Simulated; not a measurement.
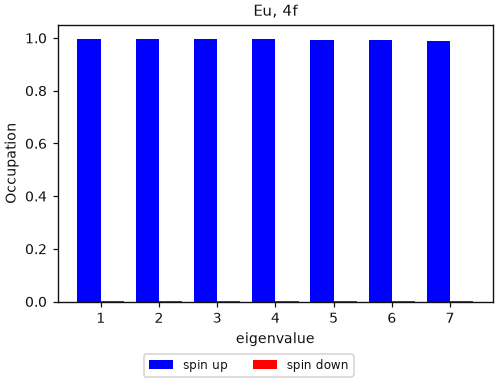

Eigenvalues of the local occupation matrix of the f shell (Löwdin-orthogonalised atomic projectors).

The material is EuCo₂As₂, space group I4/mmm, 5 atoms in the cell, ThCr2Si2 type.

Level of theory: DFT PBE+U, scalar-relativistic, plane waves, PAW, Ueff = 6 eV on Eu f, spin-polarised, 6×6×6 k mesh, Gaussian smearing of 0.05 eV.

Q: What configuration do these occupations show?

A: Counting eigenvalues over 0.6 as filled, Eu has 7 filled f states (f⁷), 7 up and 0 down; the eigenvalues sum to 7.0.

The k mesh is coarse for this system. Spin-orbit coupling is left out, which matters for Eu. Open shells can settle in several states, and this one need not be the lowest.

Run time: the PBE+U single point behind this (5 atoms in its input) took 76 s of wall time on 4 threads of Arm Neoverse V2, with a peak memory of 0.73 GiB. The host was shared, so the time is rough. The program was a development build.
